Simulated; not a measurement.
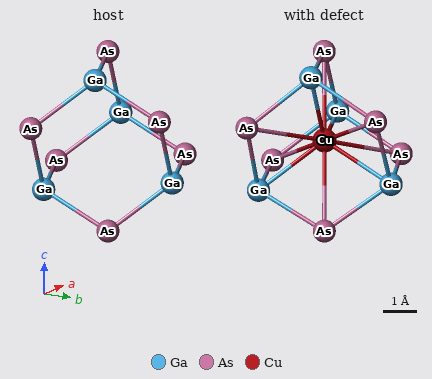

Left: perfect GaAs. Right: the same region with one point defect, after relaxing the atoms in a supercell of 64 sites. A ball-and-stick model of the atoms within 3.8 Å of one point, seen from a free direction.

Computed with an electronic-structure code, DFT, PBEsol, PAW, plane waves. (plane-wave cutoff 420 eV; k-point mesh 1 × 1 × 1; mesh shifted by (0.25, 0.25, 0.25); collinear spin) Fermi-Dirac smearing of 0.01 eV. The axes drawn are those of the host's conventional cell.

What kind of defect was made?

Answer. An extra copper atom is put between the host's atoms (an interstitial).

The charge state of the cell is 0.

What does the relaxation do around it?

Answer. The Cu atom starts with 4 Ga at 2.45 Å, 6 As at 2.83 Å around its place and ends with 4 Ga at 2.53 to 2.55 Å, 6 As at 2.80 to 2.86 Å. Of the host's atoms, a gallium atom moves furthest from its site, by 0.11 Å. The cell's net moment is 0.82 μB.

The PBEsol relaxation behind this (65 atoms in its input) took 5.6 s of wall time on one NVIDIA GB200 GPU, with 8 threads of Arm Neoverse V2. The machine was shared, so the time is rough. The program was a development build.
